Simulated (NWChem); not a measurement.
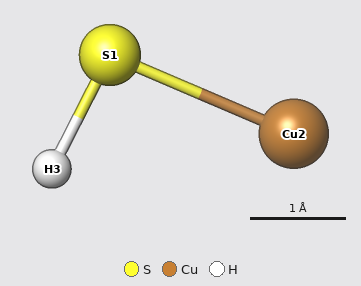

Fig. 1: The input geometry (ball-and-stick view, seen at a tilt; atoms are numbered from 1 in the order of the input). Sticks mark near contacts. Bond lengths as drawn: Cu–S 2.12 Å and H–S 1.35 Å.

# Single-point calculation, with input and output: CuHS

- system: CuHS
- method: SVWN5/3-21G, RKS (NWChem 7.3.0)

The input:
```
start calc
title "CuHS"
memory stack 880 mb heap 220 mb global 1100 mb
charge 0

geometry units bohr noautosym nocenter noautoz
 S    5.59580031   5.39915541   6.04135993
 Cu   3.98178523   2.59336565   3.68948239
 H    6.05128100   3.77045715   7.94142286
end

basis spherical bse
 S library 3-21G
 Cu library 3-21G
 H library 3-21G
end

dft
 xc slater vwn_5
 grid fine
 convergence energy 1e-08
 iterations 100
 mulliken
 noprint "final vectors analysis"
end

task dft energy
```

Machine: 1 thread of Intel Xeon (Sapphire Rapids), 16 GiB of memory available, shared host.

Command:
```bash
nwchem calc.nw > calc.out
```

The program's output:
```
Northwest Computational Chemistry Package (NWChem) 7.3.0
             --------------------------------------------------------

           Job information
           ---------------

    nwchem branch   = 7.3.0
    use scalapack   = T
    input           = calc.nw
    prefix          = calc.
    data base       = ./calc.db
    status          = startup
    nproc           =        1

           Memory information
           ------------------

    heap     =     28835834 doubles =      220.0 Mbytes
    stack    =    115343359 doubles =      880.0 Mbytes
    global   =    144179200 doubles =     1100.0 Mbytes (distinct from heap & stack)
    total    =    288358393 doubles =     2200.0 Mbytes
    verify   = yes
    hardfail = no

           Directory information
           ---------------------

  0 permanent = .
  0 scratch   = .

                                NWChem Input Module
                                -------------------

                                       CuHS
                                       ----

                             Geometry "geometry" -> ""
                             -------------------------

 Output coordinates in a.u. (scale by  1.000000000 to convert to a.u.)

  No.       Tag          Charge          X              Y              Z
 ---- ---------------- ---------- -------------- -------------- --------------
    1 S                   16.0000     5.59580031     5.39915541     6.04135993
    2 Cu                  29.0000     3.98178523     2.59336565     3.68948239
    3 H                    1.0000     6.05128100     3.77045715     7.94142286

      Atomic Mass
      -----------

      S                 31.972070
      Cu                62.929800
      H                  1.007825

 Effective nuclear repulsion energy (a.u.)     128.2090887788

            Nuclear Dipole moment (a.u.)
            ----------------------------
        X                 Y               Z
 ---------------- ---------------- ----------------
   211.0558576300   165.3645475600   211.5981710500

            XYZ format geometry
            -------------------
     3
 geometry
 S                     2.96117021     2.85711021     3.19695023
 Cu                    2.10707015     1.37235010     1.95239014
 H                     3.20220023     1.99524014     4.20242030

 ==============================================================================
                                internuclear distances
 ------------------------------------------------------------------------------
       center one      |      center two      | atomic units |       a.u.
 ------------------------------------------------------------------------------
    2 Cu               |   1 S                |     4.00110  |     4.00110
    3 H                |   1 S                |     2.54369  |     2.54369
 ------------------------------------------------------------------------------
                         number of included internuclear distances:          2
 ==============================================================================

 ==============================================================================
                                 internuclear angles
 ------------------------------------------------------------------------------
        center 1       |       center 2       |       center 3       |  degrees
 ------------------------------------------------------------------------------
    2 Cu               |   1 S                |   3 H                |    93.57
 ------------------------------------------------------------------------------
                            number of included internuclear angles:          1
 ==============================================================================

                      Basis "ao basis" -> "" (spherical)
                      -----
  [basis functions not shown]

 Summary of "ao basis" -> "" (spherical)
 ------------------------------------------------------------------------------
       Tag                 Description            Shells   Functions and Types
 ---------------- ------------------------------  ------  ---------------------
 S                           3-21G                   7       13   4s3p
 Cu                          3-21G                  11       27   5s4p2d
 H                           3-21G                   2        2   2s

                                 NWChem DFT Module
                                 -----------------

                                       CuHS

 Summary of "ao basis" -> "ao basis" (spherical)
 ------------------------------------------------------------------------------
       Tag                 Description            Shells   Functions and Types
 ---------------- ------------------------------  ------  ---------------------
 S                           3-21G                   7       13   4s3p
 Cu                          3-21G                  11       27   5s4p2d
 H                           3-21G                   2        2   2s

  Caching 1-el integrals
  itol2e modified to match energy
  convergence criterion.
  tol_rho modified to match energy
  convergence criterion.

            General Information
            -------------------
          SCF calculation type: DFT
          Wavefunction type:  closed shell.
          No. of atoms     :     3
          No. of electrons :    46
           Alpha electrons :    23
            Beta electrons :    23
          Charge           :     0
          Spin multiplicity:     1
          Use of symmetry is: off; symmetry adaption is: off
          Maximum number of iterations: 100
          AO basis - number of functions:    42
                     number of shells:    20
          Convergence on energy requested:  1.00D-08
          Convergence on density requested:  1.00D-05
          Convergence on gradient requested:  5.00D-04

              XC Information
              --------------
                        Slater Exchange Functional  1.000 local
                      VWN V Correlation Functional  1.000 local

             Grid Information
             ----------------
          Grid used for XC integration:  fine
          Radial quadrature: Mura-Knowles
          Angular quadrature: Lebedev.
          Tag              B.-S. Rad. Rad. Pts. Rad. Cut. Ang. Pts.
          ---              ---------- --------- --------- ---------
          S                   1.00      123          10.0       770
          Cu                  1.35      140           9.0       974
          H                   0.35       60          10.0       590
          Grid pruning is: on
          Number of quadrature shells:   323
          Spatial weights used:  Erf1

          Convergence Information
          -----------------------
          Convergence aids based upon iterative change in
          total energy or number of iterations.
          Levelshifting, if invoked, occurs when the
          HOMO/LUMO gap drops below (HL_TOL):  1.00D-02
          DIIS, if invoked, will attempt to extrapolate
          using up to (NFOCK): 10 stored Fock matrices.

                    Damping( 0%)  Levelshifting(0.5)       DIIS
                  --------------- ------------------- ---------------
          dE  on:    start            ASAP                start
          dE off:    2 iters        100 iters           100 iters

      Screening Tolerance Information
      -------------------------------
          Density screening/tol_rho:  1.00D-11
          AO Gaussian exp screening on grid/accAOfunc:  18
          CD Gaussian exp screening on grid/accCDfunc:  20
          XC Gaussian exp screening on grid/accXCfunc:  20
          Schwarz screening/accCoul:  1.00D-09

      Superposition of Atomic Density Guess
      -------------------------------------

 Sum of atomic energies:       -2026.82427493

      Non-variational initial energy
      ------------------------------

 Total energy =   -2026.723498
 1-e energy   =   -3080.077912
 2-e energy   =     925.145325
 HOMO         =      -0.325087
 LUMO         =      -0.130643

   Time after variat. SCF:      0.1

     ---------------------------------------------
      Total Density - Mulliken Population Analysis
     ---------------------------------------------

    Atom       Charge   Shell Charges
 -----------   ------   -------------------------------------------------------
    1 S   16    16.54   2.00  1.96  5.89  1.01  2.47  0.91  2.31
    2 Cu  29    28.71   2.00  2.00  6.00  2.00  5.96  0.53  0.15  0.15  0.01  4.95  4.97
    3 H    1     0.75   0.34  0.41
   Time prior to 1st pass:      0.1

 Grid_pts file          = ./calc.gridpts.0
 Record size in doubles =  12289        No. of grid_pts per rec  =   3070
 Max. records in memory =    114        Max. recs in file   = *********

           Memory utilization after 1st SCF pass:
           Heap Space remaining (MW):        0.00                  22
          Stack Space remaining (MW):      115.34           115342996

   convergence    iter        energy       DeltaE   RMS-Dens  Diis-err    time
 ---------------- ----- ----------------- --------- --------- ---------  ------
 d= 0,ls=0.0,diis     1  -2024.6814897334 -2.15D+03  2.60D-01  1.95D+00     0.3
 d= 0,ls=0.0,diis     2  -1992.9543244674  3.17D+01  2.56D-01  5.82D+01     0.4
 d= 0,ls=0.0,diis     3  -2024.7676754467 -3.18D+01  3.48D-02  1.11D+00     0.5
 d= 0,ls=0.0,diis     4  -2024.6828704299  8.48D-02  3.75D-04  2.79D+00     0.7
 d= 0,ls=0.0,diis     5  -2024.6791551878  3.72D-03  6.80D-03  2.82D+00     0.8
  Resetting Diis
 d= 0,ls=0.0,diis     6  -2024.7278078136 -4.87D-02  6.20D-03  2.51D+00     0.9
 d= 0,ls=0.0,diis     7  -2024.7303809590 -2.57D-03  2.65D-01  2.37D+00     1.1
 d= 0,ls=0.0,diis     8  -1994.2038992573  3.05D+01  2.64D-01  6.07D+01     1.2
 d= 0,ls=0.0,diis     9  -2024.2539858161 -3.01D+01  3.63D-02  4.09D+00     1.4
 d= 0,ls=0.0,diis    10  -2024.7653428284 -5.11D-01  2.37D-02  1.89D+00     1.5
 d= 0,ls=0.5,diis    11  -2024.8674732651 -1.02D-01  7.93D-03  4.76D-01     1.7
 d= 0,ls=0.5,diis    12  -2024.8844174468 -1.69D-02  5.29D-03  6.61D-01     1.8
 d= 0,ls=0.5,diis    13  -2024.8714506534  1.30D-02  3.59D-03  9.06D-01     1.9
 d= 0,ls=0.5,diis    14  -2024.8668235063  4.63D-03  6.37D-03  9.09D-01     2.1
 d= 0,ls=0.5,diis    15  -2024.9014426718 -3.46D-02  4.89D-03  2.63D-01     2.2
 d= 0,ls=0.5,diis    16  -2024.9168582278 -1.54D-02  1.92D-03  7.86D-02     2.3
 d= 0,ls=0.5,diis    17  -2024.9217879861 -4.93D-03  1.26D-03  3.91D-02     2.4
 d= 0,ls=0.5,diis    18  -2024.9241003165 -2.31D-03  8.90D-04  2.58D-02     2.6
 d= 0,ls=0.5,diis    19  -2024.9252633287 -1.16D-03  6.78D-04  1.83D-02     2.7
 d= 0,ls=0.5,diis    20  -2024.9256904902 -4.27D-04  5.07D-04  1.76D-02     2.8
 d= 0,ls=0.5,diis    21  -2024.9259960799 -3.06D-04  3.99D-04  1.61D-02     3.0
 d= 0,ls=0.5,diis    22  -2024.9260781208 -8.20D-05  2.63D-04  1.69D-02     3.1
 d= 0,ls=0.5,diis    23  -2024.9262445702 -1.66D-04  2.30D-04  1.54D-02     3.2
 d= 0,ls=0.5,diis    24  -2024.9262538890 -9.32D-06  1.75D-04  1.64D-02     3.3
 d= 0,ls=0.5,diis    25  -2024.9264788207 -2.25D-04  1.80D-04  1.32D-02     3.5
 d= 0,ls=0.5,diis    26  -2024.9266826057 -2.04D-04  1.67D-04  1.08D-02     3.6
 d= 0,ls=0.5,diis    27  -2024.9268511079 -1.69D-04  1.89D-04  9.07D-03     3.7
 d= 0,ls=0.5,diis    28  -2024.9270350673 -1.84D-04  1.63D-04  7.01D-03     3.8
 d= 0,ls=0.5,diis    29  -2024.9271663550 -1.31D-04  1.41D-04  5.64D-03     3.9
 d= 0,ls=0.5,diis    30  -2024.9272646886 -9.83D-05  1.31D-04  4.69D-03     4.1
 d= 0,ls=0.5,diis    31  -2024.9273499643 -8.53D-05  1.22D-04  3.83D-03     4.2
 d= 0,ls=0.5,diis    32  -2024.9274218021 -7.18D-05  1.16D-04  3.09D-03     4.3
 d= 0,ls=0.5,diis    33  -2024.9274842368 -6.24D-05  1.08D-04  2.45D-03     4.4
 d= 0,ls=0.5,diis    34  -2024.9275358706 -5.16D-05  1.01D-04  1.92D-03     4.5
 d= 0,ls=0.5,diis    35  -2024.9275788833 -4.30D-05  9.20D-05  1.49D-03     4.6
 d= 0,ls=0.5,diis    36  -2024.9276122671 -3.34D-05  8.24D-05  1.16D-03     4.8
 d= 0,ls=0.5,diis    37  -2024.9276377537 -2.55D-05  7.30D-05  9.15D-04     4.9
 d= 0,ls=0.5,diis    38  -2024.9276569142 -1.92D-05  6.47D-05  7.36D-04     5.0
 d= 0,ls=0.5,diis    39  -2024.9276714347 -1.45D-05  5.73D-05  6.03D-04     5.1
 d= 0,ls=0.5,diis    40  -2024.9276833285 -1.19D-05  5.02D-05  4.92D-04     5.2
 d= 0,ls=0.5,diis    41  -2024.9276904244 -7.10D-06  4.34D-05  4.37D-04     5.3
 d= 0,ls=0.5,diis    42  -2024.9276969677 -6.54D-06  3.88D-05  3.75D-04     5.5
 d= 0,ls=0.5,diis    43  -2024.9277033335 -6.37D-06  3.57D-05  3.13D-04     5.6
 d= 0,ls=0.5,diis    44  -2024.9277089544 -5.62D-06  3.29D-05  2.56D-04     5.7
 d= 0,ls=0.5,diis    45  -2024.9277136526 -4.70D-06  3.01D-05  2.10D-04     5.8
 d= 0,ls=0.5,diis    46  -2024.9277174891 -3.84D-06  2.78D-05  1.72D-04     5.9
 d= 0,ls=0.5,diis    47  -2024.9277206948 -3.21D-06  2.55D-05  1.41D-04     6.0
 d= 0,ls=0.5,diis    48  -2024.9277233507 -2.66D-06  2.32D-05  1.15D-04     6.2
 d= 0,ls=0.5,diis    49  -2024.9277254778 -2.13D-06  2.10D-05  9.43D-05     6.3
 d= 0,ls=0.5,diis    50  -2024.9277271888 -1.71D-06  1.88D-05  7.80D-05     6.4
 d= 0,ls=0.5,diis    51  -2024.9277285398 -1.35D-06  1.70D-05  6.54D-05     6.5
 d= 0,ls=0.5,diis    52  -2024.9277296537 -1.11D-06  1.57D-05  5.48D-05     6.6
 d= 0,ls=0.5,diis    53  -2024.9277306527 -9.99D-07  1.45D-05  4.51D-05     6.7
 d= 0,ls=0.5,diis    54  -2024.9277314834 -8.31D-07  1.31D-05  3.72D-05     6.8
 d= 0,ls=0.5,diis    55  -2024.9277321664 -6.83D-07  1.26D-05  3.08D-05     7.0
 d= 0,ls=0.5,diis    56  -2024.9277328053 -6.39D-07  1.16D-05  2.43D-05     7.1
 d= 0,ls=0.5,diis    57  -2024.9277332726 -4.67D-07  1.01D-05  2.01D-05     7.2
 d= 0,ls=0.5,diis    58  -2024.9277336461 -3.74D-07  9.20D-06  1.68D-05     7.3
 d= 0,ls=0.5,diis    59  -2024.9277339489 -3.03D-07  8.27D-06  1.39D-05     7.4
 d= 0,ls=0.5,diis    60  -2024.9277341931 -2.44D-07  7.44D-06  1.17D-05     7.5
 d= 0,ls=0.5,diis    61  -2024.9277343961 -2.03D-07  7.46D-06  9.92D-06     7.6
 d= 0,ls=0.5,diis    62  -2024.9277345805 -1.84D-07  6.98D-06  8.27D-06     7.7
 d= 0,ls=0.5,diis    63  -2024.9277347439 -1.63D-07  5.99D-06  6.81D-06     7.9
 d= 0,ls=0.5,diis    64  -2024.9277348637 -1.20D-07  5.51D-06  5.87D-06     8.0
 d= 0,ls=0.5,diis    65  -2024.9277349706 -1.07D-07  5.22D-06  4.93D-06     8.1
 d= 0,ls=0.5,diis    66  -2024.9277350674 -9.68D-08  5.14D-06  4.01D-06     8.2
 d= 0,ls=0.5,diis    67  -2024.9277351463 -7.89D-08  4.54D-06  3.37D-06     8.3
 d= 0,ls=0.5,diis    68  -2024.9277352061 -5.98D-08  4.11D-06  2.87D-06     8.4
 d= 0,ls=0.5,diis    69  -2024.9277352598 -5.37D-08  3.57D-06  2.41D-06     8.5
 d= 0,ls=0.5,diis    70  -2024.9277352990 -3.92D-08  4.17D-06  2.13D-06     8.6
 d= 0,ls=0.5,diis    71  -2024.9277353423 -4.32D-08  4.19D-06  1.83D-06     8.8
 d= 0,ls=0.5,diis    72  -2024.9277353843 -4.21D-08  3.48D-06  1.55D-06     8.9
 d= 0,ls=0.5,diis    73  -2024.9277354127 -2.84D-08  3.19D-06  1.40D-06     9.0
 d= 0,ls=0.5,diis    74  -2024.9277354345 -2.18D-08  2.94D-06  1.29D-06     9.1
 d= 0,ls=0.5,diis    75  -2024.9277354501 -1.56D-08  2.50D-06  1.20D-06     9.2
 d= 0,ls=0.5,diis    76  -2024.9277354559 -5.80D-09  2.00D-06  1.22D-06     9.3

         Total DFT energy =    -2024.927735467357
      One electron energy =    -3081.729624815569
           Coulomb energy =     1017.624347765406
    Exchange-Corr. energy =      -89.031547196011
 Nuclear repulsion energy =      128.209088778818

 Numeric. integr. density =       46.000000533044

     Total iterative time =      9.3s

     ---------------------------------------------
      Total Density - Mulliken Population Analysis
     ---------------------------------------------

    Atom       Charge   Shell Charges
 -----------   ------   -------------------------------------------------------
    1 S   16    16.28   2.00  1.96  5.87  1.06  2.50  0.86  2.03
    2 Cu  29    28.80   2.00  2.00  6.00  1.99  5.95  1.04  0.24  0.37  0.07  4.57  4.58
    3 H    1     0.92   0.42  0.50

     -------------------------------------------
      Total Density - Lowdin Population Analysis
     -------------------------------------------

    Atom       Charge   Shell Charges
 -----------   ------   -------------------------------------------------------
    1 S   16    16.16   2.00  1.95  5.80  0.96  2.40  0.77  2.28
    2 Cu  29    28.95   2.00  2.00  5.99  1.98  5.91  0.79  0.40  0.48  0.23  4.55  4.62
    3 H    1     0.89   0.42  0.48

 center of mass
 --------------
 x =   4.54157319 y =   3.54106138 z =   4.51817448

 moments of inertia (a.u.)
 ------------------
         296.160350790218         -96.362423384650         -85.741386457281
         -96.362423384650         186.754839650079        -140.701262478253
         -85.741386457281        -140.701262478253         224.506488716792

     Multipole analysis of the density
     ---------------------------------

     L   x y z        total         alpha         beta         nuclear
     -   - - -        -----         -----         ----         -------
     0   0 0 0     -0.000000    -23.000000    -23.000000     46.000000

     1   1 0 0     -0.486229   -105.771043   -105.771043    211.055858
     1   0 1 0     -1.200190    -83.282369    -83.282369    165.364548
     1   0 0 1     -0.527219   -106.062695   -106.062695    211.598171

     2   2 0 0    -27.084068   -512.246781   -512.246781    997.409494
     2   1 1 0     -7.133199   -406.405675   -406.405675    805.678150
     2   1 0 1     -3.027157   -509.006953   -509.006953   1014.986750
     2   0 2 0    -31.188603   -353.429916   -353.429916    675.671230
     2   0 1 1     -7.531635   -418.421709   -418.421709    829.311783
     2   0 0 2    -24.315597   -533.053200   -533.053200   1041.790803

 Task  times  cpu:        9.4s     wall:        9.4s
 Total times  cpu:        9.4s     wall:        9.4s
```

Results in brief:

| quantity | value |
| --- | --- |
| outcome | converged |
| total energy | −2024.927735 hartree |
| basis functions | 42 |
| dipole moment | 3.55 D |
| wall time | 10 s |
| peak memory | 0.11 GiB |
